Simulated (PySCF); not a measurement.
## Geometry relaxation, with input and output: CH9BSi3 (part 1 of 2)

System: CH9BSi3, SMILES [SiH3]B[Si]C[SiH3].
Method: PBE0-D3(BJ)/def2-SVP geometry optimisation, gas phase (PySCF 2.14.0).

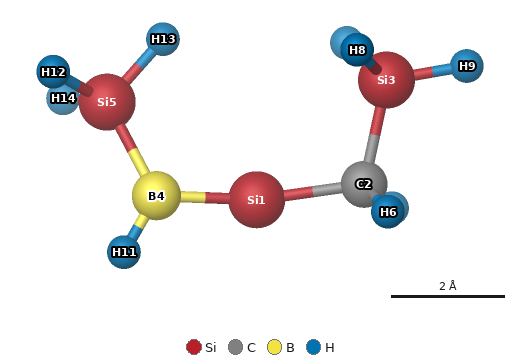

The input geometry (ball-and-stick view, seen on its broad side; atoms are numbered from 1 in the order of the input).

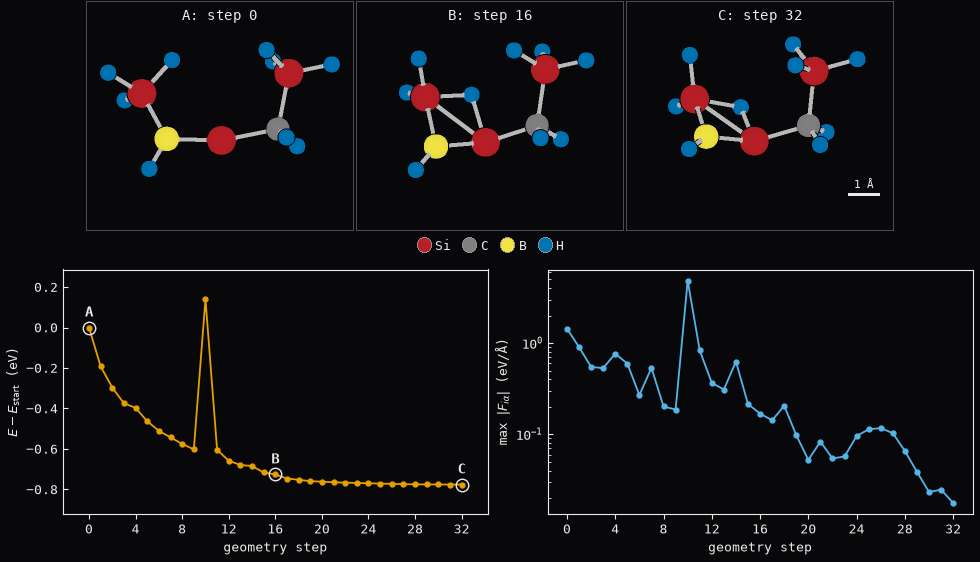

Frames of the relaxation (ball-and-stick view, seen at a tilt) above the curves, on which the letters mark them (steps are counted from 0).

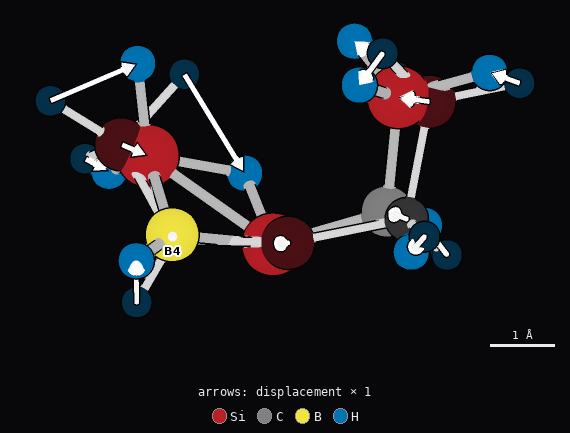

Start (faint) and end (solid) with the displacements as white arrows, at true length (ball-and-stick view, seen at a tilt). The two geometries are laid on each other by the best rigid fit. H13 moves most after the best rigid fit: 1.89 Å. Largest moves by element: H 1.89 Å, C 0.62 Å, Si 0.56 Å, B 0.52 Å. Among the contacts that change: Si1–H13 3.332 → 1.682 Å, Si1–Si5 3.189 → 2.472 Å, Si5–H13 1.512 → 1.690 Å, Si1–C2 1.938 → 1.886 Å. New bonds form: Si1–H13 (3.33 → 1.68 Å), Si1–Si5 (3.19 → 2.47 Å). Among the angles that change: Si1–B4–Si5 116.3° → 80.6°, C2–Si1–B4 163.7° → 136.5°, Si1–B4–H11 118.1° → 142.5°. After 32 geometry steps the energy has fallen by 0.776 eV. Largest force component: 1.4 eV/Å at the start, 0.018 eV/Å at the end. (Atoms are counted from 1 in the order of the input.)

These pictures come from the run below.

Input file
```
{"job": {"xc": "PBE0", "basis": "def2-SVP", "d3": "d3bj", "grid": 2, "kind": "geom", "shake": 0.01}, "charge": 0, "multiplicity": 1}
Si    -0.379277    -0.764902    -0.939884
C     -1.612007     0.710106    -1.186039
Si    -1.306955     2.054895     0.129415
B      1.118823    -1.764351    -0.689306
Si     1.957454    -1.629939     1.050362
H     -1.490924     1.158021    -2.181047
H     -2.637695     0.382513    -1.112614
H      0.049719     2.643552    -0.107184
H     -2.320592     3.099673     0.080347
H     -1.322403     1.403167     1.459170
H      1.307485    -2.662111    -1.411537
H      3.439382    -1.476440     1.083324
H      1.455979    -0.429399     1.820743
H      1.734536    -2.739391     2.018659
```

The first line tells a small driver script what to run in PySCF; the rest is the geometry in Å.

Command:
```bash
OMP_NUM_THREADS=1 python <driver script> task.json out
```

The program's output
```
step   0  E = -935.96409697  max force = 0.027934
step   1  E = -935.97115318  max force = 0.017560
step   2  E = -935.97499607  max force = 0.010631
step   3  E = -935.97786545  max force = 0.010328
step   4  E = -935.97867292  max force = 0.014884
step   5  E = -935.98111335  max force = 0.011582
step   6  E = -935.98286422  max force = 0.005229
step   7  E = -935.98405381  max force = 0.010399
step   8  E = -935.98522174  max force = 0.003922
step   9  E = -935.98622954  max force = 0.003629
step  10  E = -935.95894155  max force = 0.093991
step  11  E = -935.98630514  max force = 0.016118
step  12  E = -935.98828669  max force = 0.007103
step  13  E = -935.98905128  max force = 0.006018
step  14  E = -935.98925821  max force = 0.012196
step  15  E = -935.99041564  max force = 0.004163
step  16  E = -935.99078577  max force = 0.003278
step  17  E = -935.99151810  max force = 0.002765
step  18  E = -935.99175354  max force = 0.004002
step  19  E = -935.99198899  max force = 0.001900
step  20  E = -935.99209886  max force = 0.001016
step  21  E = -935.99219102  max force = 0.001614
step  22  E = -935.99226862  max force = 0.001056
step  23  E = -935.99231978  max force = 0.001110
step  24  E = -935.99238487  max force = 0.001863
step  25  E = -935.99242888  max force = 0.002203
step  26  E = -935.99249178  max force = 0.002275
step  27  E = -935.99253539  max force = 0.001997
step  28  E = -935.99257061  max force = 0.001276
step  29  E = -935.99259122  max force = 0.000753
step  30  E = -935.99260098  max force = 0.000452
step  31  E = -935.99260795  max force = 0.000481
step  32  E = -935.99261272  max force = 0.000343
optimisation converged
```

Trajectory as extended XYZ (Å, eV, eV/Å), 33 frames, from step=0 to step=32
```
14
Properties=species:S:1:pos:R:3:forces:R:3 step=0 energy=-25468.88034
Si   -0.3793   -0.7649   -0.9399   -0.8930   0.7075   0.1369
C    -1.6120    0.7101   -1.1860    1.3903  -0.4674   0.0768
Si   -1.3070    2.0549    0.1294    0.8433  -0.4619  -0.0997
B     1.1188   -1.7644   -0.6893   -0.4628   0.6005  -0.4319
Si    1.9574   -1.6299    1.0504    0.0828   0.6623   1.4364
H    -1.4909    1.1580   -2.1810    0.2310   0.1020  -0.1623
H    -2.6377    0.3825   -1.1126   -0.7067  -0.4627   0.1888
H     0.0497    2.6435   -0.1072   -0.1177  -0.0032   0.0260
H    -2.3206    3.0997    0.0804   -0.5408   0.4262  -0.1171
H    -1.3224    1.4032    1.4592   -0.0268  -0.0453   0.2288
H     1.3075   -2.6621   -1.4115    0.1775  -0.7740  -0.7474
H     3.4394   -1.4764    1.0833    0.2227   0.0562  -0.3593
H     1.4560   -0.4294    1.8207   -0.0069   0.0062  -0.1053
H     1.7345   -2.7394    2.0187   -0.1929  -0.3465  -0.0707
14
Properties=species:S:1:pos:R:3:forces:R:3 step=1 energy=-25469.07235
Si   -0.4153   -0.8108   -0.9507   -0.6376   0.3708   0.1610
C    -1.5761    0.6757   -1.1602    0.6110  -0.3400  -0.0420
Si   -1.2282    1.9971    0.1678    0.4384  -0.2339  -0.0268
B     1.1055   -1.7781   -0.7476   -0.1326   0.1706  -0.4904
Si    1.8832   -1.5436    1.0393   -0.0302   0.3759   0.9030
H    -1.4458    1.1335   -2.1545    0.1597   0.0700  -0.0194
H    -2.6235    0.3649   -1.0795   -0.1784  -0.1825   0.1254
H     0.1339    2.5646   -0.0639   -0.0620   0.0136  -0.0023
H    -2.2445    3.0638    0.1085   -0.2576   0.1993  -0.0631
H    -1.2560    1.3444    1.5034   -0.0393  -0.0087   0.1074
H     1.3296   -2.6969   -1.4712    0.1328  -0.3002  -0.2501
H     3.3642   -1.3326    1.0633    0.0969   0.0342  -0.2415
H     1.3133   -0.3391    1.7492   -0.0189   0.0162  -0.0890
H     1.6532   -2.6575    2.0104   -0.0823  -0.1854  -0.0720
14
Properties=species:S:1:pos:R:3:forces:R:3 step=2 energy=-25469.17692
Si   -0.4262   -0.8652   -0.9680   -0.3850   0.0290   0.1296
C    -1.5333    0.6318   -1.1261    0.2503  -0.0840  -0.0469
Si   -1.1313    1.9225    0.2171    0.1848  -0.0821   0.0309
B     1.1096   -1.8124   -0.8223   -0.0125  -0.0047  -0.5130
Si    1.7691   -1.4337    1.0058   -0.0210   0.1108   0.5466
H    -1.4035    1.1054   -2.1146    0.1108   0.0521   0.0278
H    -2.5894    0.3377   -1.0290   -0.0263  -0.0650   0.0924
H     0.2349    2.4690   -0.0277   -0.0341   0.0158  -0.0135
H    -2.1400    3.0128    0.1768   -0.0958   0.0696  -0.0362
H    -1.1554    1.2577    1.5508   -0.0567   0.0304   0.0238
H     1.3820   -2.7495   -1.5241    0.1178  -0.0678   0.0345
H     3.2410   -1.1514    1.0603    0.0272   0.0422  -0.1491
H     1.1046   -0.2185    1.6049   -0.0357   0.0177  -0.0780
H     1.5313   -2.5209    2.0106   -0.0236  -0.0639  -0.0489
14
Properties=species:S:1:pos:R:3:forces:R:3 step=3 energy=-25469.25500
Si   -0.4343   -0.9588   -0.9779   -0.1307  -0.1847   0.1393
C    -1.4698    0.5748   -1.0692    0.0441   0.1505   0.0312
Si   -1.0127    1.8362    0.2862   -0.0170   0.0016   0.0171
B     1.1279   -1.8710   -0.9106   -0.0257  -0.0318  -0.5311
Si    1.6136   -1.3005    0.9390    0.0759  -0.2041   0.2642
H    -1.3346    1.0641   -2.0500    0.0521   0.0293   0.0444
H    -2.5359    0.3150   -0.9532    0.0546  -0.0063   0.0403
H     0.3625    2.3508    0.0315   -0.0101   0.0235  -0.0133
H    -2.0020    2.9540    0.2545   -0.0022   0.0111  -0.0352
H    -1.0475    1.1689    1.6191   -0.1108   0.0892  -0.0114
H     1.4807   -2.8236   -1.5609    0.1037   0.0515   0.2021
H     3.0567   -0.8971    1.0356   -0.0229   0.0661  -0.0706
H     0.8113   -0.0963    1.3667   -0.0320  -0.0338  -0.0814
H     1.3777   -2.3312    2.0036    0.0211   0.0379   0.0044
14
Properties=species:S:1:pos:R:3:forces:R:3 step=4 energy=-25469.27698
Si   -0.4442   -1.1148   -0.9022    0.1372  -0.4158   0.1544
C    -1.3331    0.4917   -0.9446   -0.3848   0.6466   0.0748
Si   -0.9220    1.7957    0.3888   -0.3314   0.1015  -0.3342
B     1.1488   -1.9820   -1.0160   -0.1409   0.0594  -0.3231
Si    1.4398   -1.1992    0.8327    0.6777  -0.7653  -0.0239
H    -1.1171    0.9711   -1.9167   -0.1790   0.0203   0.0180
H    -2.4209    0.2998   -0.8546    0.1621   0.0765  -0.1627
H     0.4823    2.2571    0.2183    0.0409   0.0415   0.0249
H    -1.8751    2.9436    0.1628    0.1823  -0.1311   0.0559
H    -1.1288    1.2603    1.7642   -0.0451   0.0129  -0.0115
H     1.6325   -2.9283   -1.5993   -0.0113   0.2340   0.3334
H     2.7962   -0.5465    0.8527   -0.1291   0.0394   0.1137
H     0.4238   -0.1090    1.0431   -0.0336  -0.1450   0.0339
H     1.3113   -2.1541    1.9852    0.0551   0.2253   0.0462
14
Properties=species:S:1:pos:R:3:forces:R:3 step=5 energy=-25469.34338
Si   -0.4974   -1.0521   -0.8594    0.1855  -0.5956   0.2941
C    -1.3905    0.5524   -0.9838   -0.1570   0.4246   0.1346
Si   -1.0524    1.9079    0.3130   -0.2425   0.1209  -0.1939
B     1.0974   -1.9339   -0.9552    0.1159   0.0628  -0.1093
Si    1.6247   -1.3732    0.9322    0.0351  -0.2867  -0.5654
H    -1.1312    1.0086   -1.9562   -0.1259   0.0085  -0.0014
H    -2.4790    0.3522   -0.9372    0.1686   0.0641  -0.1089
H     0.3531    2.3811    0.1911    0.0491  -0.0001   0.0308
H    -2.0010    3.0361   -0.0125    0.1969  -0.1569   0.0890
H    -1.3301    1.4342    1.6997    0.0163  -0.0396  -0.0358
H     1.5365   -2.8489   -1.6149   -0.0398   0.1425   0.2153
H     2.9868   -0.7388    0.8450   -0.0867  -0.0331   0.1419
H     0.6665   -0.2991    1.3657   -0.1303   0.1399   0.1122
H     1.6101   -2.4411    1.9870    0.0149   0.1486  -0.0033
14
Properties=species:S:1:pos:R:3:forces:R:3 step=6 energy=-25469.39103
Si   -0.4935   -1.0778   -0.8527   -0.0758  -0.1823   0.2212
C    -1.3996    0.5419   -0.9768    0.0350   0.1621   0.0319
Si   -1.0127    1.8804    0.3124   -0.0903   0.0388  -0.0142
B     1.1187   -1.9156   -0.9797    0.0839   0.0309  -0.1671
Si    1.5839   -1.3415    0.9045    0.0391  -0.1842  -0.2689
H    -1.1686    0.9991   -1.9554   -0.0483  -0.0404  -0.0174
H    -2.4845    0.3459   -0.9181    0.0571   0.0162  -0.0400
H     0.4004    2.3317    0.1693    0.0153  -0.0123   0.0166
H    -1.9383    3.0277    0.0418    0.0670  -0.0311   0.0236
H    -1.2580    1.3787    1.6961    0.0009   0.0077  -0.0268
H     1.5739   -2.8328   -1.6150    0.0231   0.0757   0.1329
H     2.9270   -0.6730    0.8905   -0.0244   0.0218   0.0673
H     0.5811   -0.2894    1.3254   -0.0748   0.0337   0.0005
H     1.5635   -2.3900    1.9721   -0.0077   0.0632   0.0405
14
Properties=species:S:1:pos:R:3:forces:R:3 step=7 energy=-25469.42340
Si   -0.5025   -1.1913   -0.7714   -0.3587   0.3148   0.0085
C    -1.3616    0.4792   -0.8979   -0.0308   0.0095  -0.1806
Si   -0.8974    1.8196    0.3449    0.0382  -0.0335   0.0564
B     1.1648   -1.8757   -1.0816   -0.0713  -0.0703   0.0182
Si    1.4486   -1.2630    0.8121    0.5348  -0.2671   0.1787
H    -1.1494    0.9072   -1.8934   -0.0137  -0.0908  -0.0414
H    -2.4479    0.3200   -0.8273   -0.0957   0.0133  -0.0023
H     0.5418    2.1878    0.1977   -0.0034  -0.0276   0.0169
H    -1.7372    3.0182    0.0710   -0.0646   0.1103  -0.0221
H    -1.1608    1.3577    1.7402   -0.0005   0.0284  -0.0036
H     1.7239   -2.7721   -1.6429    0.1147   0.0456  -0.0874
H     2.6437   -0.3679    0.9104    0.0200   0.0699   0.0289
H     0.2367   -0.3857    1.1221   -0.0201  -0.1226  -0.0765
H     1.4908   -2.2487    1.9303   -0.0488   0.0200   0.1063
14
Properties=species:S:1:pos:R:3:forces:R:3 step=8 energy=-25469.45518
Si   -0.5280   -1.1471   -0.7820   -0.0817   0.0327   0.2017
C    -1.3945    0.5094   -0.9329    0.0466   0.0370  -0.0795
Si   -0.9509    1.8511    0.3227    0.0322  -0.0029   0.0524
B     1.1370   -1.8735   -1.0381    0.0293  -0.0264  -0.0211
Si    1.5323   -1.3199    0.8569    0.0596  -0.0772  -0.0934
H    -1.1590    0.9324   -1.9253    0.0038  -0.0543  -0.0251
H    -2.4830    0.3477   -0.8822   -0.0277  -0.0043   0.0216
H     0.4914    2.2127    0.1976   -0.0022  -0.0177   0.0077
H    -1.7865    3.0539    0.0344   -0.0243   0.0437  -0.0138
H    -1.2360    1.3894    1.7129   -0.0074   0.0112  -0.0074
H     1.6621   -2.7562   -1.6556    0.0586   0.0303  -0.0625
H     2.7609   -0.4645    0.9214    0.0010   0.0237   0.0267
H     0.3621   -0.4133    1.2351   -0.0515  -0.0089  -0.0541
H     1.5857   -2.3367    1.9496   -0.0364   0.0131   0.0468
14
Properties=species:S:1:pos:R:3:forces:R:3 step=9 energy=-25469.48260
Si   -0.5363   -1.1689   -0.7343   -0.0147   0.0682   0.1866
C    -1.3940    0.4957   -0.9093    0.0024   0.0254  -0.0783
Si   -0.9338    1.8512    0.3236    0.0316   0.0003   0.0193
B     1.1492   -1.8455   -1.0606    0.0124  -0.1013   0.0755
Si    1.5267   -1.3281    0.8440    0.1191  -0.0813  -0.1216
H    -1.1524    0.8938   -1.9105    0.0065  -0.0498  -0.0202
H    -2.4846    0.3447   -0.8622   -0.0156  -0.0014   0.0311
H     0.5192    2.1729    0.2086   -0.0018  -0.0133   0.0085
H    -1.7330    3.0732    0.0087   -0.0172   0.0259  -0.0075
H    -1.2409    1.4226    1.7197   -0.0058  -0.0003  -0.0001
H     1.6990   -2.6979   -1.6989    0.0439   0.0701  -0.1190
H     2.6926   -0.3925    0.9509   -0.0057   0.0125   0.0313
H     0.2819   -0.4996    1.1911   -0.1017   0.0215  -0.0501
H     1.5999   -2.3362    1.9437   -0.0534   0.0235   0.0444
14
Properties=species:S:1:pos:R:3:forces:R:3 step=10 energy=-25468.74006
Si   -0.5157   -1.2776   -0.4516   -1.6868  -0.6232  -4.8332
C    -1.3681    0.3999   -0.7771   -0.3670   0.0004  -0.0787
Si   -0.8319    1.8250    0.3317    0.0117  -0.0008  -0.1475
B     1.2146   -1.6484   -1.1645   -0.2631  -0.8473   0.7339
Si    1.4879   -1.3190    0.7666    1.7393  -0.1288  -0.0113
H    -1.1080    0.6594   -1.8177   -0.0456  -0.0090   0.0227
H    -2.4662    0.2898   -0.7345    0.0424   0.0373   0.0224
H     0.6540    1.9705    0.2659   -0.0081   0.0409   0.0092
H    -1.4657    3.1133   -0.1027    0.0096  -0.0742   0.0310
H    -1.2142    1.5572    1.7498   -0.0094  -0.0277   0.0469
H     1.8568   -2.3121   -1.9299    0.0054   0.4377  -0.3196
H     2.2464   -0.0828    1.1479    0.0133  -0.0281   0.0337
H    -0.0460   -0.9282    0.8053    0.8557   1.1365   4.3991
H     1.5498   -2.2616    1.9252   -0.2975   0.0861   0.0917
14
Properties=species:S:1:pos:R:3:forces:R:3 step=11 energy=-25469.48466
Si   -0.5261   -1.2242   -0.5836   -0.0969   0.1378  -0.5163
C    -1.3765    0.4507   -0.8407   -0.1998   0.0363  -0.0792
Si   -0.8858    1.8423    0.3360   -0.0002   0.0130  -0.1241
B     1.1915   -1.7688   -1.1196   -0.1389  -0.4404   0.3958
Si    1.5071   -1.3305    0.7972    0.8288  -0.2424  -0.1527
H    -1.1171    0.7758   -1.8631   -0.0293  -0.0196   0.0003
H    -2.4720    0.3223   -0.8019    0.0240   0.0162   0.0159
H     0.5867    2.0755    0.2486    0.0046   0.0097   0.0169
H    -1.6035    3.1025   -0.0394    0.0124  -0.0385   0.0213
H    -1.2375    1.4913    1.7433   -0.0039  -0.0282   0.0269
H     1.7853   -2.5377   -1.8233    0.0183   0.2562  -0.2375
H     2.4884   -0.2233    1.0421   -0.0345   0.0038   0.0414
H     0.0886   -0.7047    0.9735   -0.2242   0.2059   0.5207
H     1.5644   -2.2858    1.9455   -0.1604   0.0904   0.0706
14
Properties=species:S:1:pos:R:3:forces:R:3 step=12 energy=-25469.53858
Si   -0.5495   -1.1950   -0.6048    0.1433   0.0835   0.0335
C    -1.4055    0.4715   -0.8680   -0.0674   0.0040  -0.0052
Si   -0.9174    1.8628    0.3106    0.0271   0.0185  -0.0467
B     1.1713   -1.7557   -1.0931   -0.0274  -0.3653   0.2438
Si    1.5615   -1.3736    0.8272    0.1958   0.0012  -0.1882
H    -1.1431    0.7973   -1.8894    0.0213  -0.0206  -0.0022
H    -2.5000    0.3378   -0.8364    0.0192  -0.0017   0.0688
H     0.5552    2.0965    0.2268   -0.0009   0.0042   0.0056
H    -1.6348    3.1215   -0.0654    0.0000  -0.0245   0.0095
H    -1.2725    1.5084    1.7163   -0.0099  -0.0175   0.0120
H     1.7304   -2.5108   -1.8386    0.0355   0.1887  -0.1875
H     2.5834   -0.3024    1.0646   -0.0048  -0.0138   0.0128
H     0.1766   -0.7059    1.1232   -0.2312   0.1187   0.0217
H     1.6380   -2.3671    1.9413   -0.1006   0.0245   0.0220
14
Properties=species:S:1:pos:R:3:forces:R:3 step=13 energy=-25469.55939
Si   -0.5393   -1.1980   -0.5867    0.1931   0.0916  -0.0087
C    -1.3970    0.4672   -0.8610   -0.0835   0.0199  -0.0085
Si   -0.9205    1.8649    0.3181    0.0054   0.0158  -0.0980
B     1.1778   -1.7732   -1.0978   -0.1193  -0.3095   0.2463
Si    1.5682   -1.3787    0.8163    0.2015  -0.0103  -0.1186
H    -1.1257    0.7797   -1.8841   -0.0100   0.0163   0.0041
H    -2.4924    0.3347   -0.8328    0.0411  -0.0084   0.0462
H     0.5529    2.0961    0.2501    0.0058   0.0123   0.0060
H    -1.6348    3.1247   -0.0685    0.0202  -0.0574   0.0176
H    -1.2905    1.5151    1.7212   -0.0102  -0.0238   0.0130
H     1.7291   -2.5041   -1.8746    0.0177   0.1916  -0.1224
H     2.5911   -0.3095    1.0646   -0.0157  -0.0246  -0.0007
H     0.1739   -0.6901    1.0900   -0.1691   0.0477   0.0245
H     1.6008   -2.3434    1.9597   -0.0771   0.0387  -0.0008
14
Properties=species:S:1:pos:R:3:forces:R:3 step=14 energy=-25469.56502
Si   -0.5074   -1.2154   -0.4918   -0.0004   0.0234  -0.6272
C    -1.3740    0.4411   -0.8213   -0.1216  -0.0208  -0.0321
Si   -0.8942    1.8679    0.3180   -0.0121  -0.0341  -0.1224
B     1.1941   -1.7862   -1.1078   -0.2913  -0.1631   0.3146
Si    1.5837   -1.3959    0.7873    0.4413  -0.0360  -0.0295
H    -1.0987    0.7002   -1.8577   -0.0540   0.0650   0.0080
H    -2.4697    0.3101   -0.7877    0.0461   0.0021   0.0142
H     0.5846    2.0718    0.2784    0.0061   0.0208   0.0030
H    -1.5807    3.1303   -0.1095    0.0294  -0.0570   0.0236
H    -1.2968    1.5567    1.7222    0.0008  -0.0171   0.0201
H     1.7342   -2.3501   -2.0196    0.0234   0.1635   0.0058
H     2.4865   -0.2388    1.1013    0.0442  -0.0612  -0.0303
H     0.0773   -0.8202    1.0112   -0.0380   0.0735   0.4659
H     1.5548   -2.2863    1.9916   -0.0738   0.0410  -0.0137
```

Cost: the PBE0-D3(BJ)/def2-SVP geometry optimisation behind this (14 atoms in its input) needed 5 min of wall time on one thread of Arm Neoverse V2, with a peak memory of 0.7 GiB. The host was shared, so the time is rough.
